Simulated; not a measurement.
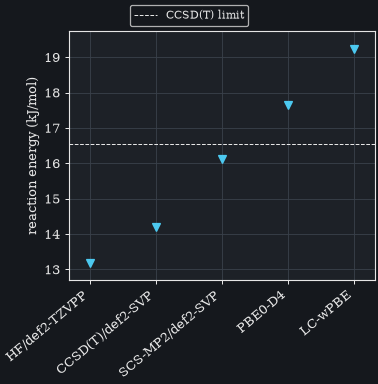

Electronic reaction energy of CH₄ClFOSn (C[O][SnH]([F])[Cl]) + CH₆BNS (CNBS) → CH₅ClFNSn (C[NH][SnH]([F])[Cl]) + CH₅BOS (COBS) (SMILES in brackets) at several levels (functionals in def2-TZVPP unless a basis is named), isolated molecules at PBE0-D4 triple-zeta geometries, minima by their frequencies, no zero-point or thermal terms. The line is frozen-core CCSD(T) at the basis limit (MP2 extrapolated from triple and quadruple zeta, plus CCSD(T) less MP2 in a smaller set). No dispersion term is added to LC-wPBE. The distance of CCSD(T)/def2-SVP and SCS-MP2/def2-SVP to the limit includes basis error. Core potentials past Kr.

Q: Which level comes closest to the line (CCSD(T) limit), and which misses most?

A: Closest SCS-MP2/def2-SVP (16.1 kJ/mol), against 16.5 kJ/mol; farthest HF/def2-TZVPP (13.2 kJ/mol).

Q: Give the values.

A:
```
           level  kJ/mol  less CCSD(T) limit
   HF/def2-TZVPP    13.2                −3.4
CCSD(T)/def2-SVP    14.2                −2.3
SCS-MP2/def2-SVP    16.1                −0.4
         PBE0-D4    17.6                 1.1
         LC-wPBE    19.2                 2.7
   CCSD(T) limit    16.5                 0.0
```

Known limits of this run: outer-core shells are correlated without core-valence functions, which makes the correlated values less sure; spin-orbit coupling is left out, and with Sn it can shift these values; one conformer of each flexible molecule.
